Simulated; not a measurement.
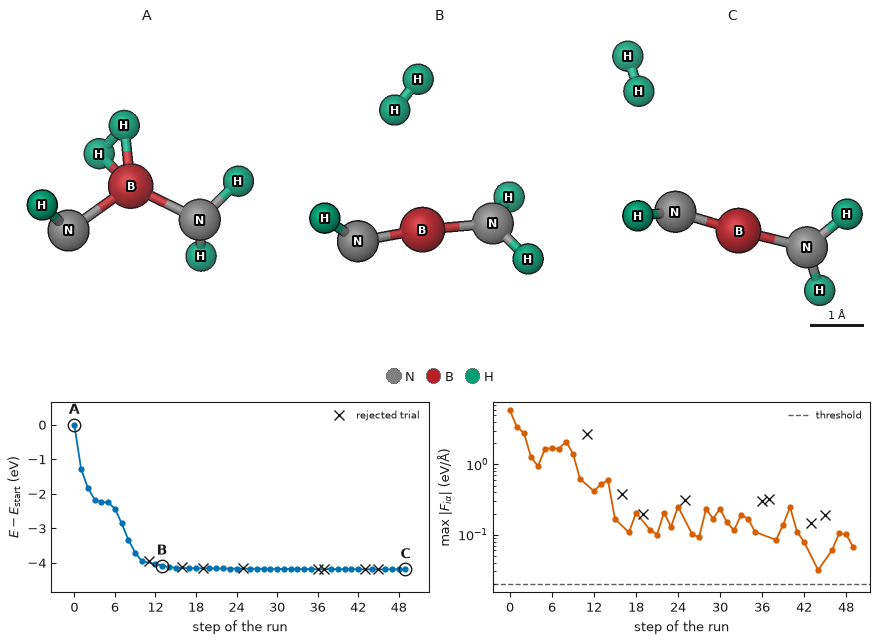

Frames of a relaxation of BN₂H₅, marked on the history of the run. Style: ball-and-stick. Shown at a tilt.

The run was meant to prepare an end point of a later path (hydrogen shift) calculation, from a guessed geometry; whether the relaxed structure still is that end point isn't judged here.

Level of theory: RKS B3LYP/6-31G*.

The input:
```yaml
crystal:
  periodic: [false, false, false]
  atoms:
    - { symbol: "N", position_ang: [-0.7481, 0.6081, -0.9762] }
    - { symbol: B, position_ang: [0.075, 0.2593, 0.1922] }
    - { symbol: "N", position_ang: [0.8331, -1.0366, 0.1427] }
    - { symbol: H, position_ang: [-1.4727, -0.0591, -1.0671] }
    - { symbol: H, position_ang: [-1.2636, 1.5464, -0.76] }
    - { symbol: H, position_ang: [0.1569, 0.9882, 1.1346] }
    - { symbol: H, position_ang: [1.8983, -0.787, 0.2929] }
    - { symbol: H, position_ang: [-0.12713, 0.16204, 1.3405] }
basis:
  gaussian: { orbitals: "6-31G*" }
hamiltonian:
  xc: b3lyp
relax:
  f_tol: 0.02
  max_steps: 50
```

Launched with:
```bash
dft run input.yaml --threads 1 --pin off --max-ram 2048MiB --backend cpu --events-out ev --progress --plain --runs-dir out
```

> What happens along the run?

The relaxation stopped without meeting its thresholds, so the last structure isn't shown to be converged. It used up its limit of 50 steps. The energy falls by 4.185 eV in 41 accepted moves (49 points after the start). Largest force component: 5.9 eV/Å at the start, 0.068 eV/Å at the end. The line search rejected the trial steps at points 11, 16, 19, 25, 36, 37, 43, 45 of the run, counted from 0. The atom that moves furthest after the best rigid fit is H6 (2.17 Å). Largest moves by element: H 2.17 Å, B 0.98 Å, N 0.67 Å. Some distances before and after: B2–H6 1.194 → 4.130 Å, B2–H8 1.170 → 3.413 Å, B2–N3 1.502 → 1.271 Å, H6–H8 0.898 → 0.746 Å. Bonds break: B2–H6 (1.19 → 4.13 Å), B2–H8 (1.17 → 3.41 Å). Bond angles that change, for instance: N1–B2–N3 117.4° → 172.9°, B2–N3–H7 106.7° → 137.9°, B2–N1–H5 108.1° → 122.5°. Cost: 71 s on 1 thread of Arm Neoverse V1, on a shared host, peak memory 0.11 GiB. From step 0 to 13: H4 moves most (1.06 Å), energy −4.078 eV. From step 13 to 49: H5 moves most (1.53 Å), energy −0.107 eV.
